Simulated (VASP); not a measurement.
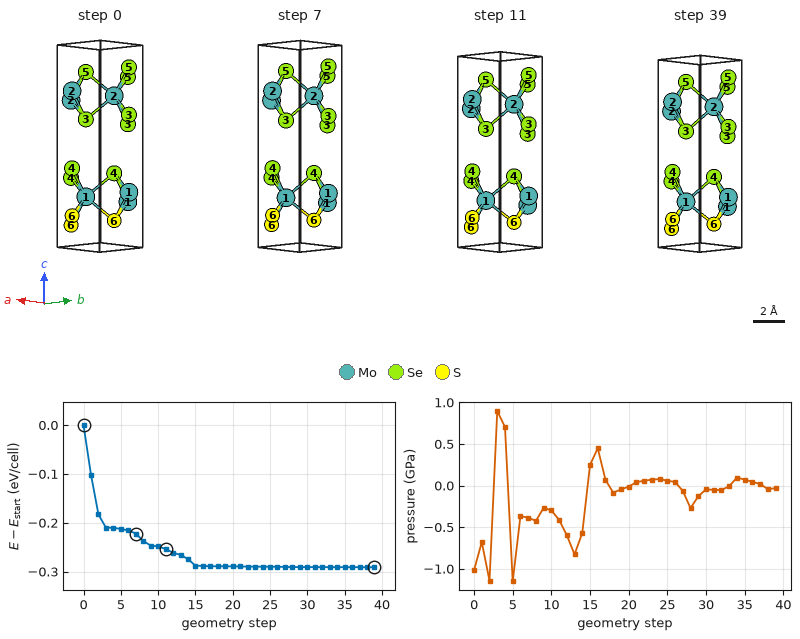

Frames of a relaxation of a crystal of Mo₂Se₃S (a generated structure, set up in P3m1), marked on the history of the run. The picture is a ball-and-stick view of the cell of the calculation, seen from a free direction.

The run lets cell and atoms move.

All numbers below come from Kohn-Sham DFT of a periodic cell, LDA, VASP PAW LDA potentials, recommended in VASP 6.6.1.

The input:
```
PREC = Accurate ; ENCUT = 300
EDIFF = 1E-6 ; ISMEAR = 0
SIGMA = 0.02 ; LREAL = F
LASPH = T ; NELM = 60
ALGO = Fast ; ISIF = 3
LWAVE = F ; LCHARG = F
IBRION = 2 ; NSW = 40
EDIFFG = -0.01 ; KPAR = 2
```

Command:
```bash
cat potpaw_LDA.64/Mo_sv/POTCAR potpaw_LDA.64/Se/POTCAR potpaw_LDA.64/S/POTCAR > POTCAR
mpirun -np 2 vasp_std > vasp.out
```

Describe the path.

Answer. The relaxation stopped without meeting its thresholds, so the last structure isn't shown to be converged. The atom that moves furthest relative to the cell is Se5 (0.20 Å along +c). Largest moves by element: Se 0.20 Å, S 0.10 Å, Mo 0.07 Å. Cell: a = b 3.267 → 3.215 Å (−1.6 %), c 13.691 → 12.685 Å (−7.3 %). Volume −10.3 %. Near-neighbour distances that change, for instance: Mo1–S6 2.474 → 2.393 Å, Mo1–Se4 2.474 → 2.508 Å, Mo2–Se3 2.474 → 2.498 Å. Among the angles between lasting bonds that change: Se3–Mo2–Se5 80.6° → 84.1°, Mo1–Se4–Mo1 82.6° → 79.7°, Se4–Mo1–Se4 82.6° → 79.7°. The space group stays P3m1 (No. 156). Over 39 geometry steps the energy falls by 0.291 eV per cell of the calculation. Largest force component: 2.4 eV/Å at the start, 0.034 eV/Å at the end. Pressure: −1.01 GPa at the start and −0.03 GPa at the end. The volume changes by over a tenth within one run on a fixed set of plane waves, so the end point should be relaxed again from the new cell. From step 0 to 7: Se atoms move most (0.07 Å), volume −3.2 %, energy −0.222 eV per cell of the calculation. From step 7 to 11: Se3 moves most (0.09 Å), volume −4.0 %, energy −31.6 meV per cell of the calculation. From step 11 to 39: S6 moves most (0.08 Å), volume −3.4 %, energy −37.5 meV per cell of the calculation.

```json
{"step": "0", "E − E(0), meV/atom": "0.00", "largest force component, eV/Å": "2.4012", "pressure, GPa": "-1.01", "volume, Å³/atom": "21.090"}
{"step": "1", "E − E(0), meV/atom": "-16.91", "largest force component, eV/Å": "2.4034", "pressure, GPa": "-0.68", "volume, Å³/atom": "20.681"}
{"step": "2", "E − E(0), meV/atom": "-30.47", "largest force component, eV/Å": "0.4948", "pressure, GPa": "-1.14", "volume, Å³/atom": "20.843"}
{"step": "3", "E − E(0), meV/atom": "-34.96", "largest force component, eV/Å": "0.2840", "pressure, GPa": "0.90", "volume, Å³/atom": "20.390"}
{"step": "4", "E − E(0), meV/atom": "-35.01", "largest force component, eV/Å": "0.2980", "pressure, GPa": "0.71", "volume, Å³/atom": "20.431"}
{"step": "5", "E − E(0), meV/atom": "-35.41", "largest force component, eV/Å": "0.2616", "pressure, GPa": "-1.15", "volume, Å³/atom": "20.540"}
{"step": "6", "E − E(0), meV/atom": "-35.91", "largest force component, eV/Å": "0.1269", "pressure, GPa": "-0.37", "volume, Å³/atom": "20.493"}
{"step": "7", "E − E(0), meV/atom": "-36.97", "largest force component, eV/Å": "0.1746", "pressure, GPa": "-0.38", "volume, Å³/atom": "20.416"}
{"step": "8", "E − E(0), meV/atom": "-39.51", "largest force component, eV/Å": "0.3208", "pressure, GPa": "-0.42", "volume, Å³/atom": "20.184"}
{"step": "9", "E − E(0), meV/atom": "-41.08", "largest force component, eV/Å": "0.6293", "pressure, GPa": "-0.27", "volume, Å³/atom": "19.708"}
{"step": "10", "E − E(0), meV/atom": "-41.38", "largest force component, eV/Å": "0.6155", "pressure, GPa": "-0.30", "volume, Å³/atom": "19.678"}
{"step": "12", "E − E(0), meV/atom": "-43.54", "largest force component, eV/Å": "0.5183", "pressure, GPa": "-0.60", "volume, Å³/atom": "19.413"}
{"step": "13", "E − E(0), meV/atom": "-44.26", "largest force component, eV/Å": "0.4239", "pressure, GPa": "-0.83", "volume, Å³/atom": "19.059"}
{"step": "15", "E − E(0), meV/atom": "-47.94", "largest force component, eV/Å": "0.1216", "pressure, GPa": "0.25", "volume, Å³/atom": "18.814"}
{"step": "16", "E − E(0), meV/atom": "-48.03", "largest force component, eV/Å": "0.0896", "pressure, GPa": "0.45", "volume, Å³/atom": "18.770"}
{"step": "18", "E − E(0), meV/atom": "-48.15", "largest force component, eV/Å": "0.0900", "pressure, GPa": "-0.08", "volume, Å³/atom": "18.827"}
{"step": "19", "E − E(0), meV/atom": "-48.15", "largest force component, eV/Å": "0.0852", "pressure, GPa": "-0.05", "volume, Å³/atom": "18.822"}
{"step": "21", "E − E(0), meV/atom": "-48.22", "largest force component, eV/Å": "0.0816", "pressure, GPa": "0.04", "volume, Å³/atom": "18.836"}
{"step": "22", "E − E(0), meV/atom": "-48.26", "largest force component, eV/Å": "0.0620", "pressure, GPa": "0.06", "volume, Å³/atom": "18.844"}
{"step": "24", "E − E(0), meV/atom": "-48.28", "largest force component, eV/Å": "0.1376", "pressure, GPa": "0.08", "volume, Å³/atom": "18.881"}
{"step": "25", "E − E(0), meV/atom": "-48.29", "largest force component, eV/Å": "0.0839", "pressure, GPa": "0.06", "volume, Å³/atom": "18.868"}
{"step": "27", "E − E(0), meV/atom": "-48.38", "largest force component, eV/Å": "0.0677", "pressure, GPa": "-0.06", "volume, Å³/atom": "18.912"}
{"step": "28", "E − E(0), meV/atom": "-48.41", "largest force component, eV/Å": "0.0430", "pressure, GPa": "-0.27", "volume, Å³/atom": "18.979"}
{"step": "30", "E − E(0), meV/atom": "-48.44", "largest force component, eV/Å": "0.0313", "pressure, GPa": "-0.04", "volume, Å³/atom": "18.975"}
{"step": "31", "E − E(0), meV/atom": "-48.44", "largest force component, eV/Å": "0.0303", "pressure, GPa": "-0.05", "volume, Å³/atom": "18.976"}
{"step": "33", "E − E(0), meV/atom": "-48.45", "largest force component, eV/Å": "0.0210", "pressure, GPa": "-0.01", "volume, Å³/atom": "18.958"}
{"step": "34", "E − E(0), meV/atom": "-48.46", "largest force component, eV/Å": "0.0365", "pressure, GPa": "0.10", "volume, Å³/atom": "18.933"}
{"step": "36", "E − E(0), meV/atom": "-48.46", "largest force component, eV/Å": "0.0293", "pressure, GPa": "0.05", "volume, Å³/atom": "18.939"}
{"step": "37", "E − E(0), meV/atom": "-48.47", "largest force component, eV/Å": "0.0266", "pressure, GPa": "0.02", "volume, Å³/atom": "18.935"}
{"step": "39", "E − E(0), meV/atom": "-48.48", "largest force component, eV/Å": "0.0339", "pressure, GPa": "-0.03", "volume, Å³/atom": "18.923"}
```

Limits of the set-up: layers or molecules are held without a dispersion correction, so their spacing is unreliable.

Cost: the LDA cell relaxation behind this (6 atoms in its input) lasted 5.2 min of wall time on 2 MPI ranks of Intel Xeon Platinum 8175M (Skylake/Cascade Lake). The host was shared, so the time is rough.
